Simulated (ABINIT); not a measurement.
# Zero-point renormalisation of the gap of YP (invented, zincblende type) by perturbation theory, part 2 of 3

Wanted: Fan–Migdal and Debye–Waller terms at the band edges of YP (invented, zincblende type), and their convergence with the wavevector mesh. The cell was relaxed beforehand at this level; its volume lies 27.6 % under that of the starting entry.

ABINIT 10.8.3; DFT PBEsol, scalar-relativistic, plane waves, PseudoDojo norm-conserving pseudopotentials.

So far. Step 5 (Phonons and first-order potentials): The ε∞ is isotropic, 7.17. Step 8 (The electron–phonon self-energy, k-mesh 8×8×8, fine …): On the mass shell the zero-point shift moves by +42 meV from the mesh before. The relaxed cell has a = 6.222 Å (conventional setting).

## 9. Self-energy, k-mesh 16×16×16, fine mesh 16×16×16

A denser mesh for the sum, with the potentials interpolated from the coarse one.

The input, eph_q16.abi:

```
# electron-phonon self-energy
optdriver 7
eph_task 4
getddb_filepath "merged_DDB"
getdvdb_filepath "merged_DVDB"
getwfk_filepath "nscf16_18o_WFK"
getpot_filepath "gso_POT"
ddb_ngqpt 4 4 4
eph_ngqpt_fine 16 16 16
eph_stern 1
eph_intmeth 1
zcut 0.01 eV
tmesh 0.0 100.0 9
gw_qprange 0
symsigma 1
eph_frohl_ntheta 12
nfreqsp 241
freqspmax 2.4 eV
prtphdos 0
mixprec 1
boxcutmin 1.1
tolwfr 1.0d-14

# basis, mesh and filling
ecut 36.0
ngkpt 16 16 16
nshiftk 1
shiftk 0.0 0.0 0.0
istwfk *1
occopt 1
nband 18
nstep 100
diemac 9.0
prtebands 0
prtgsr 0

# cell and atoms
acell 8.314212422 8.314212422 8.314212422
rprim 
    -0.7071067812 0.0 0.7071067812
    0.0 0.7071067812 0.7071067812
    -0.7071067812 0.7071067812 0.0
ntypat 2
znucl 39 15
natom 2
typat 1 2
xred 
    0.0 0.0 0.0
    0.25 0.25 0.25
pp_dirpath "./pseudo"
pseudos "Y.upf, P.upf"
```

Launch:

```bash
$ OMP_NUM_THREADS=1 mpirun -n 4 abinit eph_q16.abi > eph_q16.log
```

Numbers of over 12 decimals in the logs are rounded to 6 here.

The log of the run:

```text
- input  file    -> eph_q16.abi
- output file    -> eph_q16.abo
- root for input  files -> eph_q16i
- root for output files -> eph_q16o

 Symmetries : space group F-4 3 m (#216); Bravais cF (face-center cubic)
================================================================================
 Values of the parameters that define the memory need of the present run
     intxc =       0    ionmov =       0      iscf =       7    lmnmax =       6
     lnmax =       6     mgfft =      27  mpssoang =       3    mqgrid =    3001
[...]
tolwfr      1.00000000E-14
            tmesh      0.00000000E+00  1.00000000E+02  9.00000000E+00
            typat      1  2
           xangst      0.0000000000E+00  0.0000000000E+00  0.0000000000E+00
[...]
xcart      0.0000000000E+00  0.0000000000E+00  0.0000000000E+00
                      -2.9395179920E+00  2.9395179920E+00  2.9395179920E+00
             xred      0.0000000000E+00  0.0000000000E+00  0.0000000000E+00
                       2.5000000000E-01  2.5000000000E-01  2.5000000000E-01
             zcut      3.67493222E-04 Hartree
            znucl       39.00000   15.00000

================================================================================
```

The job ended after 86 s (4 MPI ranks of Arm Neoverse V1, shared host; peak memory 0.18 GiB; 5.8 min of CPU time).

Bands 1 to 8 are filled; E_QP and Z are left blank where the level sits near a pole and the linearised equation fails. Self energy, by row:

```csv
T (K),k1,k2,k3,band,E_KS (eV),E_QP (eV),E_QP - E_KS (eV),Re Sigma(E_KS) (eV),Im Sigma(E_KS) (eV),Z,Fan-Migdal (eV),Debye-Waller (eV)
0,0.5,0.5,0,7,3.657,3.698,0.041,0.054,-0.004,0.75,-0.228,0.283
0,0.5,0.5,0,8,3.657,3.698,0.041,0.054,-0.004,0.75,-0.228,0.283
0,0.5,0.5,0,9,5.173,5.137,-0.036,-0.054,-0.006,0.668,-0.182,0.129
300,0.5,0.5,0,7,3.657,3.783,0.126,0.223,-0.065,0.564,-5.196,5.419
300,0.5,0.5,0,8,3.657,3.783,0.126,0.223,-0.065,0.564,-5.196,5.419
300,0.5,0.5,0,9,5.173,-,-,-0.157,-0.081,-,-3.212,3.055
600,0.5,0.5,0,7,3.657,-,-,0.422,-0.141,-,-10.37,10.79
600,0.5,0.5,0,8,3.657,-,-,0.422,-0.141,-,-10.37,10.79
600,0.5,0.5,0,9,5.173,-,-,-0.278,-0.174,-,-6.375,6.097
```

Non-adiabatic Allen-Heine-Cardona theory, fixed cell. Shift of the fundamental gap, on the mass shell against temperature:

| temperature (K) | shift of the fundamental gap, on the mass shell (meV) |
| --- | --- |
| 0 | -108 |
| 100 | -181 |
| 200 | -277 |
| 300 | -380 |
| 400 | -486 |
| 500 | -592 |
| 600 | -700 |
| 700 | -807 |
| 800 | -915 |

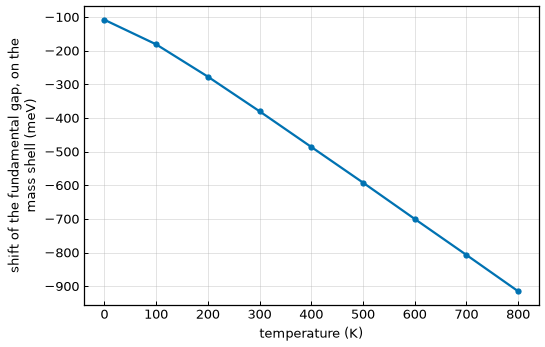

Shift of the fundamental gap, on the mass shell, plotted against temperature.

On the mass shell the zero-point shift moves by +4 meV from the mesh before.

## 10. The electron–phonon self-energy, k-mesh 24×24×24, fine mesh 24×24×24

A denser mesh for the sum, with the potentials interpolated from the coarse one.

eph_q24.abi, as its differences from eph_q16.abi of step 9:

```diff
@@ -5,6 +5,6 @@
 getdvdb_filepath "merged_DVDB"
-getwfk_filepath "nscf16_18o_WFK"
+getwfk_filepath "nscf24_18o_WFK"
 getpot_filepath "gso_POT"
 ddb_ngqpt 4 4 4
-eph_ngqpt_fine 16 16 16
+eph_ngqpt_fine 24 24 24
 eph_stern 1
@@ -25,3 +25,3 @@
 ecut 36.0
-ngkpt 16 16 16
+ngkpt 24 24 24
 nshiftk 1
```

Launch:

```bash
$ OMP_NUM_THREADS=1 mpirun -n 4 abinit eph_q24.abi > eph_q24.log
```

The log of the run:

```text
- input  file    -> eph_q24.abi
- output file    -> eph_q24.abo
- root for input  files -> eph_q24i
- root for output files -> eph_q24o

 Symmetries : space group F-4 3 m (#216); Bravais cF (face-center cubic)
================================================================================
 Values of the parameters that define the memory need of the present run
     intxc =       0    ionmov =       0      iscf =       7    lmnmax =       6
     lnmax =       6     mgfft =      27  mpssoang =       3    mqgrid =    3001
[...]
tolwfr      1.00000000E-14
            tmesh      0.00000000E+00  1.00000000E+02  9.00000000E+00
            typat      1  2
           xangst      0.0000000000E+00  0.0000000000E+00  0.0000000000E+00
[...]
xcart      0.0000000000E+00  0.0000000000E+00  0.0000000000E+00
                      -2.9395179920E+00  2.9395179920E+00  2.9395179920E+00
             xred      0.0000000000E+00  0.0000000000E+00  0.0000000000E+00
                       2.5000000000E-01  2.5000000000E-01  2.5000000000E-01
             zcut      3.67493222E-04 Hartree
            znucl       39.00000   15.00000

================================================================================
```

Run time: 4.2 min. Hardware: 4 MPI ranks; peak memory 0.35 GiB; 17 min of CPU time.

Bands 1 to 8 are filled; E_QP and Z are left blank where the level sits near a pole and the linearised equation fails. Self energy, by row:

```
T (K)   k1   k2  k3  band  E_KS (eV)  E_QP (eV)  E_QP - E_KS (eV)  Re Sigma(E_KS) (eV)  Im Sigma(E_KS) (eV)      Z  Fan-Migdal (eV)  Debye-Waller (eV)
    0  0.5  0.5   0     7      3.657      3.695             0.038                0.054               -0.005    0.7            -0.22              0.275
    0  0.5  0.5   0     8      3.657      3.695             0.038                0.054               -0.005    0.7            -0.22              0.275
    0  0.5  0.5   0     9      5.173      5.138            -0.035               -0.054               -0.007  0.638           -0.178              0.124
  300  0.5  0.5   0     7      3.657          -                 -                0.219               -0.056      -           -3.125              3.344
  300  0.5  0.5   0     8      3.657          -                 -                0.219               -0.056      -           -3.125              3.344
  300  0.5  0.5   0     9      5.173          -                 -               -0.171               -0.092      -           -2.031               1.86
  600  0.5  0.5   0     7      3.657          -                 -                0.411               -0.123      -           -6.235              6.646
  600  0.5  0.5   0     8      3.657          -                 -                0.411               -0.123      -           -6.235              6.646
  600  0.5  0.5   0     9      5.173          -                 -               -0.304               -0.194      -           -4.012              3.708
```

Non-adiabatic Allen-Heine-Cardona theory, fixed cell. Table of shift of the fundamental gap, on the mass shell by temperature:

```
temperature (K)  shift of the fundamental gap, on the mass shell (meV)
              0                                                   -108
            100                                                   -185
            200                                                   -285
            300                                                   -390
            400                                                   -498
            500                                                   -606
            600                                                   -715
            700                                                   -825
            800                                                   -934
```

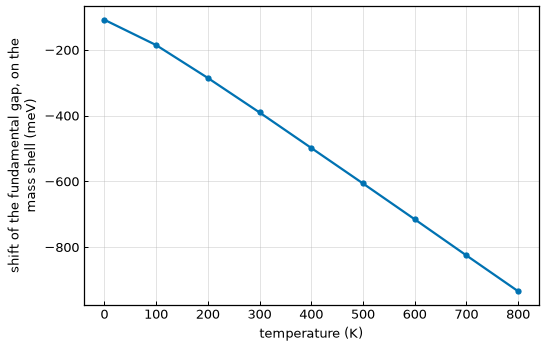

Shift of the fundamental gap, on the mass shell against temperature.

On the mass shell the zero-point shift moves by +0 meV from the mesh before.

## 11. Bands for the sum, k-mesh 32×32×32

Against step 6, at the same geometry, the k-mesh changes.

The input, nscf32_18.abi:

```
# bands on the mesh of the sum
iscf -2
getden_filepath "gso_DEN"
tolwfr 1.0d-16
nbdbuf 4
prtwf 1

# basis, mesh and filling
ecut 36.0
ngkpt 32 32 32
nshiftk 1
shiftk 0.0 0.0 0.0
istwfk *1
occopt 1
nband 22
nstep 100
diemac 9.0
prtebands 0
prtgsr 0

# cell and atoms
acell 8.314212422 8.314212422 8.314212422
rprim 
    -0.7071067812 0.0 0.7071067812
    0.0 0.7071067812 0.7071067812
    -0.7071067812 0.7071067812 0.0
ntypat 2
znucl 39 15
natom 2
typat 1 2
xred 
    0.0 0.0 0.0
    0.25 0.25 0.25
pp_dirpath "./pseudo"
pseudos "Y.upf, P.upf"
```

The mesh is denser.

Launch:

```bash
$ OMP_NUM_THREADS=1 mpirun -n 4 abinit nscf32_18.abi > nscf32_18.log
```

The log of the run:

```text
- input  file    -> nscf32_18.abi
- output file    -> nscf32_18.abo
- root for input  files -> nscf32_18i
- root for output files -> nscf32_18o

 Symmetries : space group F-4 3 m (#216); Bravais cF (face-center cubic)
================================================================================
 Values of the parameters that define the memory need of the present run
     intxc =       0    ionmov =       0      iscf =      -2    lmnmax =       6
     lnmax =       6     mgfft =      48  mpssoang =       3    mqgrid =    3001
[...]
[...]
                       outvars : Printing only first  50 k-points.
           xangst      0.0000000000E+00  0.0000000000E+00  0.0000000000E+00
[...]
xcart      0.0000000000E+00  0.0000000000E+00  0.0000000000E+00
                      -2.9395179920E+00  2.9395179920E+00  2.9395179920E+00
             xred      0.0000000000E+00  0.0000000000E+00  0.0000000000E+00
                       2.5000000000E-01  2.5000000000E-01  2.5000000000E-01
            znucl       39.00000   15.00000

================================================================================
```

Run time: 9.5 min. Hardware: 4 MPI ranks; peak memory 0.4 GiB.

## 12. Self-energy, k-mesh 32×32×32, fine mesh 32×32×32

A denser mesh for the sum, with the potentials interpolated from the coarse one.

eph_q32.abi, as its differences from eph_q24.abi of step 10:

```diff
@@ -5,6 +5,6 @@
 getdvdb_filepath "merged_DVDB"
-getwfk_filepath "nscf24_18o_WFK"
+getwfk_filepath "nscf32_18o_WFK"
 getpot_filepath "gso_POT"
 ddb_ngqpt 4 4 4
-eph_ngqpt_fine 24 24 24
+eph_ngqpt_fine 32 32 32
 eph_stern 1
@@ -25,3 +25,3 @@
 ecut 36.0
-ngkpt 24 24 24
+ngkpt 32 32 32
 nshiftk 1
```

Launch:

```bash
$ OMP_NUM_THREADS=1 mpirun -n 4 abinit eph_q32.abi > eph_q32.log
```

The log of the run:

```text
- input  file    -> eph_q32.abi
- output file    -> eph_q32.abo
- root for input  files -> eph_q32i
- root for output files -> eph_q32o

 Symmetries : space group F-4 3 m (#216); Bravais cF (face-center cubic)
================================================================================
 Values of the parameters that define the memory need of the present run
     intxc =       0    ionmov =       0      iscf =       7    lmnmax =       6
     lnmax =       6     mgfft =      27  mpssoang =       3    mqgrid =    3001
[...]
tolwfr      1.00000000E-14
            tmesh      0.00000000E+00  1.00000000E+02  9.00000000E+00
            typat      1  2
           xangst      0.0000000000E+00  0.0000000000E+00  0.0000000000E+00
[...]
xcart      0.0000000000E+00  0.0000000000E+00  0.0000000000E+00
                      -2.9395179920E+00  2.9395179920E+00  2.9395179920E+00
             xred      0.0000000000E+00  0.0000000000E+00  0.0000000000E+00
                       2.5000000000E-01  2.5000000000E-01  2.5000000000E-01
             zcut      3.67493222E-04 Hartree
            znucl       39.00000   15.00000

================================================================================
```

Run time: 9.4 min. Hardware: 4 MPI ranks; peak memory 0.65 GiB.

Bands 1 to 8 are filled; E_QP and Z are left blank where the level sits near a pole and the linearised equation fails. Self energy, by row:

```csv
T (K),k1,k2,k3,band,E_KS (eV),E_QP (eV),E_QP - E_KS (eV),Re Sigma(E_KS) (eV),Im Sigma(E_KS) (eV),Z,Fan-Migdal (eV),Debye-Waller (eV)
0,0.5,0.5,0,7,3.657,3.694,0.037,0.055,-0.006,0.683,-0.221,0.276
0,0.5,0.5,0,8,3.657,3.694,0.037,0.055,-0.006,0.683,-0.221,0.276
0,0.5,0.5,0,9,5.173,5.138,-0.035,-0.055,-0.008,0.632,-0.179,0.124
300,0.5,0.5,0,7,3.657,-,-,0.229,-0.074,-,-3.199,3.428
300,0.5,0.5,0,8,3.657,-,-,0.229,-0.074,-,-3.199,3.428
300,0.5,0.5,0,9,5.173,-,-,-0.173,-0.121,-,-2.081,1.908
600,0.5,0.5,0,7,3.657,-,-,0.429,-0.16,-,-6.384,6.813
600,0.5,0.5,0,8,3.657,-,-,0.429,-0.16,-,-6.384,6.813
600,0.5,0.5,0,9,5.173,-,-,-0.309,-0.253,-,-4.112,3.804
```

Non-adiabatic Allen-Heine-Cardona theory, fixed cell. Table of shift of the fundamental gap, on the mass shell by temperature:

| temperature (K) | shift of the fundamental gap, on the mass shell (meV) |
| --- | --- |
| 0 | -110 |
| 100 | -189 |
| 200 | -292 |
| 300 | -402 |
| 400 | -513 |
| 500 | -625 |
| 600 | -738 |
| 700 | -851 |
| 800 | -964 |

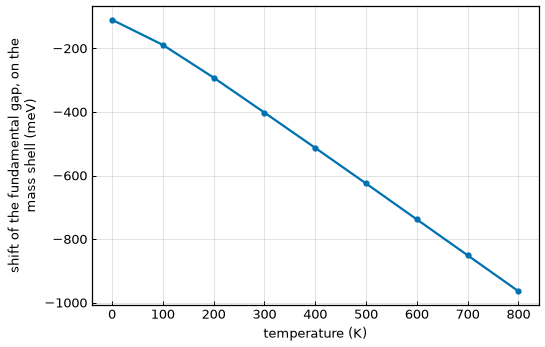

Shift of the fundamental gap, on the mass shell against temperature.

On the mass shell the zero-point shift moves by -2 meV from the mesh before.

## 13. Self-energy on 32×32×32, no Fröhlich term, k-mesh 32×32×32, fine mesh 32×32×32

eph_q32-nofrohl.abi, as its differences from eph_q32.abi of step 12:

```diff
@@ -15,3 +15,3 @@
 symsigma 1
-eph_frohl_ntheta 12
+eph_frohl_ntheta 0
 nfreqsp 241
```

Launch:

```bash
$ OMP_NUM_THREADS=1 mpirun -n 4 abinit eph_q32-nofrohl.abi > eph_q32-nofrohl.log
```

The log of the run:

```text
- input  file    -> eph_q32-nofrohl.abi
- output file    -> eph_q32-nofrohl.abo
- root for input  files -> eph_q32-nofrohli
- root for output files -> eph_q32-nofrohlo

 Symmetries : space group F-4 3 m (#216); Bravais cF (face-center cubic)
================================================================================
 Values of the parameters that define the memory need of the present run
     intxc =       0    ionmov =       0      iscf =       7    lmnmax =       6
     lnmax =       6     mgfft =      27  mpssoang =       3    mqgrid =    3001
[...]
tolwfr      1.00000000E-14
            tmesh      0.00000000E+00  1.00000000E+02  9.00000000E+00
            typat      1  2
           xangst      0.0000000000E+00  0.0000000000E+00  0.0000000000E+00
[...]
xcart      0.0000000000E+00  0.0000000000E+00  0.0000000000E+00
                      -2.9395179920E+00  2.9395179920E+00  2.9395179920E+00
             xred      0.0000000000E+00  0.0000000000E+00  0.0000000000E+00
                       2.5000000000E-01  2.5000000000E-01  2.5000000000E-01
             zcut      3.67493222E-04 Hartree
            znucl       39.00000   15.00000

================================================================================
```

It took 9.4 min on 4 MPI ranks; peak memory 0.65 GiB.

Numbers from this step:

```
zero-point shift, linearised       : -63 meV
zero-point shift on the mass shell : -96 meV
valence shift                      : 48 meV, on the mass shell, 0 K
conduction shift                   : -48 meV, on the mass shell, 0 K
gap shift at 300 K                 : -389 meV
```

(Continued in part 3 of 3.)

[Launcher and loader lines and one remark on files are left out of these logs.]

[Logs are printed without paths, hosts, clocks, repeated set-up lines and the standing remarks that a program may print on its own settings, such as how far it seeks lower states.]

[Hosts, paths, dates, database ids (printed as entryN), source tags and the programs' standing remarks are cut or masked in the printed files.]
